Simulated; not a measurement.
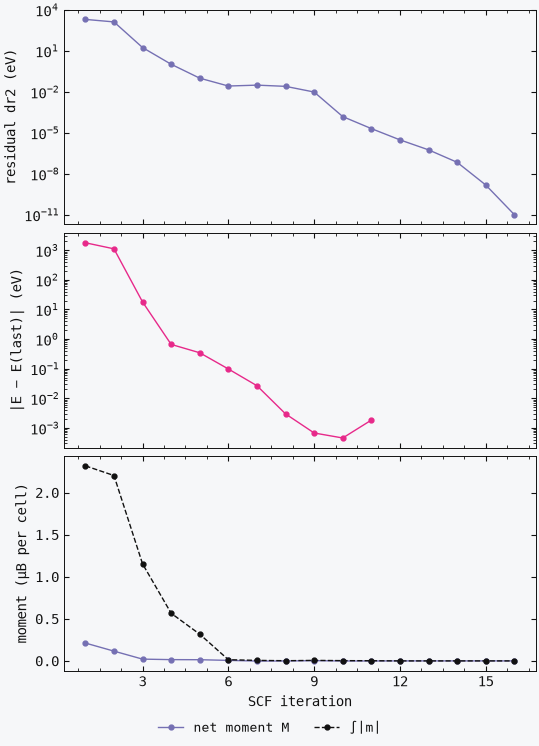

The plot shows the SCF iterations of a calculation: density residual dr2, distance of the Harris–Foulkes energy from its last value, magnetic moments. Energy differences below 3 × 10⁻⁶ eV aren't drawn. dr2 is the charge part; the magnetisation has a residual of its own.

MnFe4 (5 atoms in the cell), run with an electronic-structure code.

```
crystal:
  lattice:
    - [-2.7140432678, 2.7140432678, 1.9287197408]
    - [2.7140432678, -2.7140432678, 1.9287197408]
    - [2.7140432678, 2.7140432678, -1.9287197408]
  atoms:
    - { symbol: Mn, position: [0.0, 0.0, 0.0], spin: -3.18 }
    - { symbol: Fe, position: [0.5, 0.8014701169, 0.3014701169], spin: 0.85 }
    - { symbol: Fe, position: [0.5, 0.1985298831, 0.6985298831], spin: 0.85 }
    - { symbol: Fe, position: [0.8014701169, 0.5, 0.3014701169], spin: 0.85 }
    - { symbol: Fe, position: [0.1985298831, 0.5, 0.6985298831], spin: 0.85 }
basis:
  ecutwfc: "80 eV"
kpoints:
  mp_grid: { grid: [12, 12, 12] }
hamiltonian:
  xc: pbe
scf:
  occupations: { method: gaussian, width: 0.1 }
  max_iter: 75
output:
  forces: true
  eigenvalues: true
  stress: true
magnetization:
  spin_polarized: true
```

Launched with:
```bash
dft run input.yaml --threads 4 --pin off --max-ram 8192MiB --backend cpu --events-out ev --progress --plain --runs-dir out
```

Q: Did the calculation converge?

A: It converged, after 16 iterations. The residual falls almost steadily, with no more than small rises or pauses. From the first spectrum the program read the system as a metal and chose the Kerker preconditioner.

Q: Read the residual at the first and at the last step drawn.

A: It starts near 2 × 10³ and ends near 10⁻¹¹ eV.

Q: How do the moments develop?

A: The net moment goes from 0.21 to 0.00 μB per cell. ∫|m| ends at 0.0 μB, so the magnetism dies out.

Q: Is anything amiss with this input?

A: The input holds a fault (a cutoff far too low). The SCF closed all the same, which doesn't make the results meaningful for the real system.

The run behind this (5 atoms in its input) took 20 s (wall time) on 4 threads of AMD EPYC 7R43 (Zen 3), with a peak memory of 0.58 GiB. The host was shared with other jobs. The program was a development build.
